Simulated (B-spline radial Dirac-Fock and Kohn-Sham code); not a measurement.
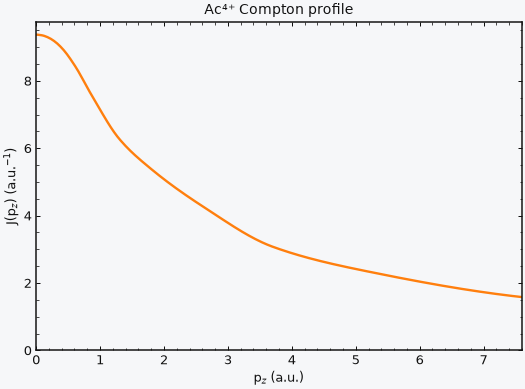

The total Compton profile J(pz). The figure is for the ion Ac⁴⁺ in the configuration [Xe] 4f14 5d10 6s2 6p5. Method: the impulse approximation on the Dirac–Fock momentum density (average of configuration) (computed with a radial B-spline solver).

What is the area under the whole profile, from −∞ to ∞?

85, the number of electrons.
